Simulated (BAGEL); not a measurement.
# CH3FGe (SMILES [CH3][Ge][F]) at HF/cc-pVDZ (density fitting with qzvpp-jkfit)

What is the vertical singlet–triplet gap of CH3FGe at HF/cc-pVDZ (density fitting with qzvpp-jkfit)? 

The results are computed with BAGEL 1.2.2.

1 further run of the same task is left out (set aside as unsound or not needed).

**1. Starting point**

CH3FGe has 6 atoms, charge 0, and is taken as a singlet. As SMILES, `[CH3][Ge][F]`. The coordinates come from a PBE0-D4/def2-TZVP relaxation.

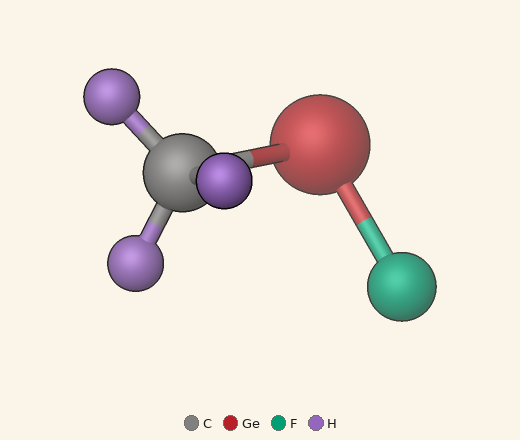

Viewed from a chosen angle; carbon grey, germanium red, fluorine teal, hydrogen purple.

**2. A single-point energy at HF/cc-pVDZ (density fitting with qzvpp-jkfit)**

input.json reads:

```json
{ "bagel" : [

{
  "title" : "molecule",
  "basis" : "cc-pvdz.json",
  "df_basis" : "qzvpp-jkfit",
  "angstrom" : "true",
  "geometry" : [
    { "atom" : "C", "xyz" : [      -0.297300,       0.450300,      -0.197800 ] },
    { "atom" : "Ge", "xyz" : [       1.362700,      -0.249000,       0.627600 ] },
    { "atom" : "F", "xyz" : [       0.852000,      -1.939400,       0.592000 ] },
    { "atom" : "H", "xyz" : [      -0.282700,       1.534200,      -0.326300 ] },
    { "atom" : "H", "xyz" : [      -1.150400,       0.170400,       0.429400 ] },
    { "atom" : "H", "xyz" : [      -0.442100,      -0.030400,      -1.171000 ] }
  ]
},

{ "title" : "hf" },

{ "title" : "print", "file" : "orbitals.molden", "orbitals" : "true" }

]}
```

The basis set cc-pVDZ is read from a file made from the Basis Set Exchange's data (not shown).

Command:

```
$ BAGEL_NUM_THREADS=1 BAGEL input.json > input.out
```

Standard output:

```text
* using 1 threads per process

  ===============================================================
  ===============================================================

  *** Geometry ***

  { "atom" : "C", "xyz" : [     -0.561816,      0.850944,     -0.373788 ] },
  { "atom" : "Ge", "xyz" : [      2.575130,     -0.470542,      1.185992 ] },
  { "atom" : "F", "xyz" : [      1.610047,     -3.664935,      1.118718 ] },
  { "atom" : "H", "xyz" : [     -0.534226,      2.899218,     -0.616618 ] },
  { "atom" : "H", "xyz" : [     -2.173941,      0.322009,      0.811448 ] },
  { "atom" : "H", "xyz" : [     -0.835448,     -0.057448,     -2.212869 ] },

  Number of auxiliary basis functions:      472

  Since a DF basis is specified, we compute 2- and 3-index integrals:
    o Being stored without compression. Storage requirement is 0.019 GB

  Number of basis functions:       70
  Number of electrons      :       50

    * METHOD: MOLECULE                             0.22

  *** RHF ***

  === Nuclear Repulsion ===
   181.7766031298

      * DIIS with orbital gradients will be used.

  === RHF iteration (cc-pvdz.json) ===
      0      -2214.18039241          0.01914737           0.05
      1      -2214.32421214          0.01274602           0.05
      2      -2214.40700502          0.00186838           0.05
      3      -2214.40913411          0.00083553           0.05
      4      -2214.40963243          0.00015245           0.05
      5      -2214.40965536          0.00003801           0.05
      6      -2214.40965678          0.00000695           0.05
      7      -2214.40965684          0.00000166           0.05
      8      -2214.40965684          0.00000064           0.05
      9      -2214.40965684          0.00000018           0.05
     10      -2214.40965684          0.00000008           0.05
     11      -2214.40965684          0.00000002           0.05
     12      -2214.40965684          0.00000001           0.05
    * SCF iteration converged.

    * Permanent dipole moment:
           (    0.048372,    -0.918956,     0.126882) a.u.

    * METHOD: HF                                   0.86

    * METHOD: PRINT                                0.01

  ===============================================================
```

It took 1.2 s on 1 thread of Arm Neoverse V1, shared host; peak memory 0.1 GiB.

**3. The triplet at the same level**

job.json reads:

```json
{ "bagel": [

{
  "title": "molecule",
  "basis": "cc-pvdz.json",
  "df_basis": "qzvpp-jkfit",
  "angstrom": true,
  "geometry": [
    { "atom": "C", "xyz": [      -0.297300,       0.450300,      -0.197800 ] },
    { "atom": "Ge", "xyz": [       1.362700,      -0.249000,       0.627600 ] },
    { "atom": "F", "xyz": [       0.852000,      -1.939400,       0.592000 ] },
    { "atom": "H", "xyz": [      -0.282700,       1.534200,      -0.326300 ] },
    { "atom": "H", "xyz": [      -1.150400,       0.170400,       0.429400 ] },
    { "atom": "H", "xyz": [      -0.442100,      -0.030400,      -1.171000 ] }
  ]
},

{
  "title": "uhf",
  "nopen": 2
},

{
  "title": "print",
  "file": "orbitals.molden",
  "orbitals": true
}

]}
```

The basis set cc-pVDZ is read from a file made from the Basis Set Exchange's data (not shown).

Command:

```
$ BAGEL_NUM_THREADS=1 BAGEL job.json > job.out
```

Standard output:

```text
* using 1 threads per process

  ===============================================================
  ===============================================================

  *** Geometry ***

  { "atom" : "C", "xyz" : [     -0.561816,      0.850944,     -0.373788 ] },
  { "atom" : "Ge", "xyz" : [      2.575130,     -0.470542,      1.185992 ] },
  { "atom" : "F", "xyz" : [      1.610047,     -3.664935,      1.118718 ] },
  { "atom" : "H", "xyz" : [     -0.534226,      2.899218,     -0.616618 ] },
  { "atom" : "H", "xyz" : [     -2.173941,      0.322009,      0.811448 ] },
  { "atom" : "H", "xyz" : [     -0.835448,     -0.057448,     -2.212869 ] },

  Number of auxiliary basis functions:      472

  Since a DF basis is specified, we compute 2- and 3-index integrals:
    o Being stored without compression. Storage requirement is 0.019 GB

  Number of basis functions:       70
  Number of electrons      :       50

    * METHOD: MOLECULE                             0.21

  *** Open-shell HF ***

  === Nuclear Repulsion ===
   181.7766031298

      * DIIS with orbital gradients will be used.

  === UHF iteration (cc-pvdz.json) ===
      0      -2214.14430414          0.03326181           0.10
      1      -2214.27375638          0.02249325           0.10
      2      -2214.32045748          0.01337353           0.10
      3      -2214.35167526          0.00147423           0.10
      4      -2214.35246934          0.00065632           0.10
      5      -2214.35269579          0.00034856           0.10
      6      -2214.35281801          0.00014845           0.10
      7      -2214.35285404          0.00005479           0.10
      8      -2214.35286218          0.00002583           0.10
      9      -2214.35286520          0.00001007           0.10
     10      -2214.35286558          0.00000430           0.10
     11      -2214.35286566          0.00000191           0.10
     12      -2214.35286568          0.00000066           0.10
     13      -2214.35286568          0.00000034           0.10
     14      -2214.35286568          0.00000022           0.10
     15      -2214.35286568          0.00000011           0.10
     16      -2214.35286568          0.00000007           0.10
     17      -2214.35286568          0.00000005           0.10
     18      -2214.35286568          0.00000004           0.10
     19      -2214.35286568          0.00000002           0.10
     20      -2214.35286568          0.00000001           0.10
    * SCF iteration converged.

    * S^2 (UHF) is 2.0123

    * Permanent dipole moment:
           (   -0.050253,    -1.156790,     0.108520) a.u.

    * METHOD: UHF                                  2.29

    * METHOD: PRINT                                0.01

  ===============================================================
```

Run time: 2.6 s. Hardware: 1 thread of Arm Neoverse V1, shared host; peak memory 0.1 GiB.

**4. What came out**

At HF/cc-pVDZ (density fitting with qzvpp-jkfit):

| quantity | value |
| --- | --- |
| singlet: total energy | -2214.40966 Eh |
| singlet: dipole moment | 2.36 D |
| singlet: HOMO energy | -9.29 eV |
| singlet: LUMO energy | 0.82 eV |
| singlet: HOMO–LUMO gap | 10.11 eV |
| triplet: total energy | -2214.35287 Eh |
| triplet: dipole moment | 2.96 D |
| triplet: ⟨S²⟩ | 2.012 |
| vertical energy of the triplet above the singlet | 1.545 eV |

**Reading.** At this shape the triplet lies 1.55 eV (149 kJ/mol) above the singlet.
